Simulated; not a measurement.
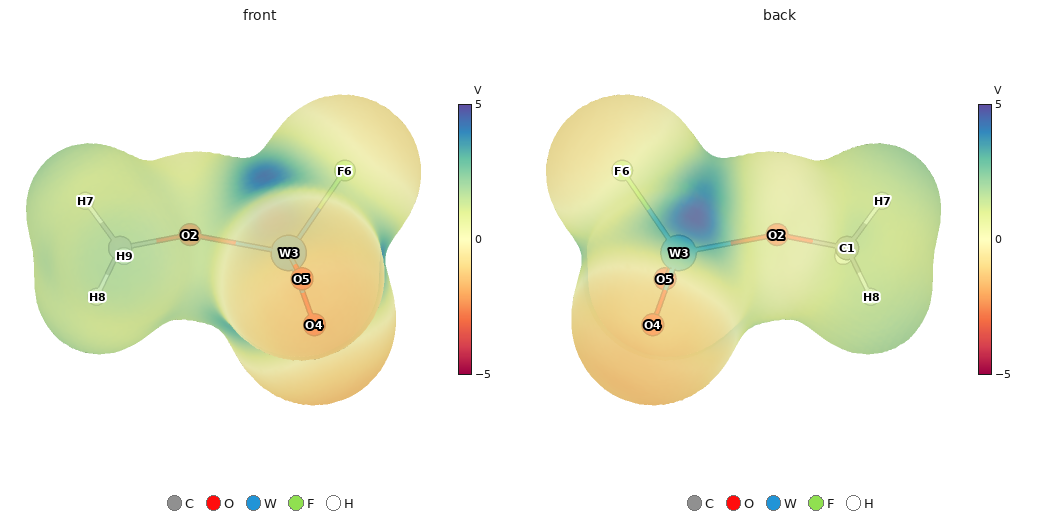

*CH₃FO₃W (SMILES C[O][W](=[O])(=[O])[F]). The electrostatic potential painted on the density surface at 0.004 e/bohr³, seen from the front and from behind; red is negative and blue positive.*

Geometry: PBE0-D4/def2-TZVP; core potentials replace the inner electrons of W.

Level of theory: RKS PBE0-D4/def2-TZVPP.

The calculation's input:

```
crystal:
  periodic: [false, false, false]
  atoms:
    - {symbol: C, position_ang: [0.112470, -1.316589, 0.894926]}
    - {symbol: O, position_ang: [-0.452026, -0.125103, 0.395648]}
    - {symbol: W, position_ang: [-0.168220, 1.241476, -0.812141]}
    - {symbol: O, position_ang: [-1.041093, 0.918134, -2.238160]}
    - {symbol: O, position_ang: [1.482008, 1.269798, -1.224283]}
    - {symbol: F, position_ang: [-0.684197, 2.883837, -0.102480]}
    - {symbol: H, position_ang: [-0.171039, -1.416443, 1.943811]}
    - {symbol: H, position_ang: [-0.279144, -2.166252, 0.332095]}
    - {symbol: H, position_ang: [1.201240, -1.288858, 0.810583]}
basis:
  gaussian: {orbitals: def2-TZVPP}
hamiltonian: {xc: pbe0, dispersion: d4}
output: {orbitals: {seedname: orbitals}}
```

Run with:

```sh
dft run in.yaml --threads 4 --pin off --events-out ev --progress --plain --max-ram 10444MiB
```

> Which sites attract a positive test charge, and which a negative one?

A positive charge is drawn to the negative regions and a negative charge to the positive ones. The most negative region (about −1.5 V) lies over O4, the most positive (about +4.3 V) over W3. O4 is a likely acceptor of a hydrogen bond.

The PBE0-D4/def2-TZVPP single point behind this (9 atoms in its input) took 3.3 s on 4 threads of Arm Neoverse V2. The host was shared, and the program was a development build.
